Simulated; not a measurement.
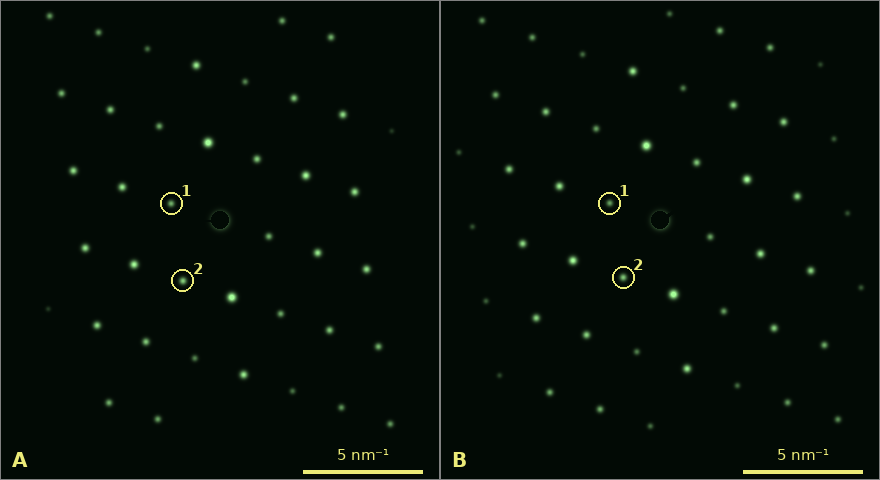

Kinematic electron diffraction patterns (300 kV, B = 0.5 Å², same scale) along [100] of the run's own cell, for the start and the end of one relaxation of LiPb2 with DFT PBE, scalar-relativistic, plane waves, PAW. k mesh 14×14×14. The start is a generated model structure, and the relaxation ends in the nearest stationary point of its symmetry, not necessarily the ground state. Spot 1 is 0 -1 1 and spot 2 is 0 -1 0 in both.

Start structure:

```yaml
crystal:
  lattice:
    - [-1.92953, 2.69245, 4.00752]
    - [1.92953, -2.69245, 4.00752]
    - [1.92953, 2.69245, -4.00752]
  atoms:
    - { symbol: Li, position: [0.00000, 0.00000, 0.00000] }
    - { symbol: Pb, position: [0.30379, 0.80379, 0.50000] }
    - { symbol: Pb, position: [0.69621, 0.19621, 0.50000] }
```

Question: Which pattern belongs to the start structure, and which to the relaxed one?

Answer: B is the start: its cell gives d(1) = 4.470 Å, d(2) = 3.477 Å and an angle of 76.0°. A is the relaxed structure, with d(1) = 4.599 Å (+2.9 %), d(2) = 3.326 Å (-4.3 %) and 77.3°.

Question: What did the relaxation do to the structure and the energy?

Answer: The volume changed by +0.1 % to 27.80 Å³ an atom; with the mean shift removed, the atoms moved by up to 0.05 Å relative to the cell; the space group stayed Immm (No. 71); the free energy fell by 11 meV an atom. Relaxed cell: a = 5.318 Å, b = 5.318 Å, c = 5.318 Å, α = 140.12°, β = 117.57°, γ = 76.69°.

Cost: the PBE cell relaxation behind this (3 atoms in its input) needed 3.7 min (wall time) on one thread of Intel Xeon 6975P-C (Granite Rapids), with a peak memory of 0.86 GiB. Command: `dft run input.yaml --threads 1 --pin off --max-ram 2560MiB --backend cpu --events-out ev --progress --plain --runs-dir out`. The host was shared, so the time is rough. The program was a development build.
